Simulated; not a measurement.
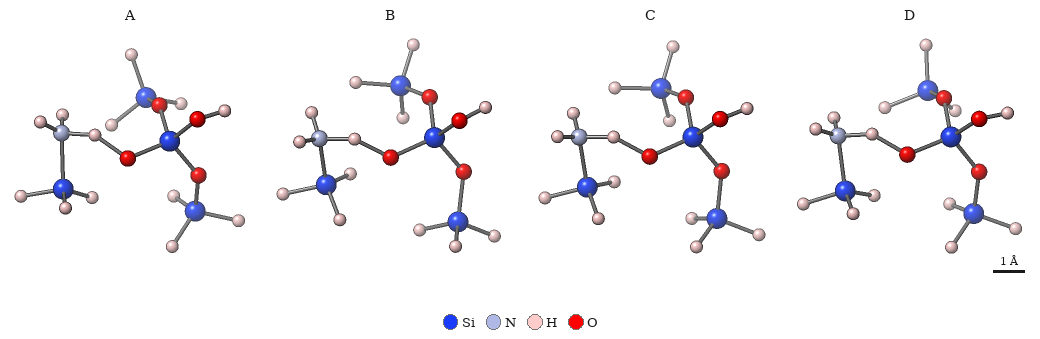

4 geometries from one constrained relaxation of Si4NH13O4, in shuffled order. Style: ball-and-stick. Shown at a tilt.

The reaction that was planned forms Si1–O4, N2–H3 and breaks Si1–N2, H3–O4 (atoms numbered from 1 in input order).

The calculation used RKS PBE0-D4/def2-SVP. Set-up: held fixed: the distance between atoms 1 (Si) and 4 (O), the distance between atoms 2 (N) and 3 (H), the distance between atoms 1 (Si) and 2 (N), the distance between atoms 3 (H) and 4 (O), counting from 1; force threshold 0.04 eV/Å; at most 150 steps.

> Put them in the order of the run, from the start to the converged end.

A, D, C, B. They are steps 0, 8, 18, 32, at +9.61 kcal/mol, +0.83 kcal/mol, +0.38 kcal/mol relative to the last. After 31 accepted moves (32 points after the start) the energy has fallen by 9.61 kcal/mol. The largest force component left free by the constraints goes from 1.2 to 0.032 eV/Å. The line search rejected the trial step at point 31 of the run, counted from 0. The forces were under the threshold at step 20 (counted from 0), but the run went on from there. The atom that moves furthest after the best rigid fit is an H atom (1.70 Å). Largest moves by element: H 1.70 Å, Si 0.62 Å, O 0.45 Å, N 0.28 Å. Near-neighbour distances that change, for instance: O–Si 1.604 → 1.657 Å, O–Si 1.568 → 1.602 Å, H–Si 1.462 → 1.495 Å, H–Si 1.448 → 1.479 Å. Among the angles between lasting bonds that change: Si–O–Si 144.8° → 135.8°, Si–O–Si 140.5° → 132.2°, O–Si–H 102.9° → 109.3°. Among other motions, groups turn about O–Si by about 60°, O–Si by about 40°, O–Si by about 20°.

Run time: the PBE0-D4/def2-SVP run behind this (22 atoms in its input) took 1.9 min of wall time on one NVIDIA H100 GPU, with 4 threads of AMD EPYC 7R13. Command: `dft run in.yaml --threads 4 --pin off --events-out ev --progress --plain --max-ram 66560MiB --backend cuda --devices 0, --max-vram 37GiB`. The host and GPU were shared, so the time is rough. The program was a development build.
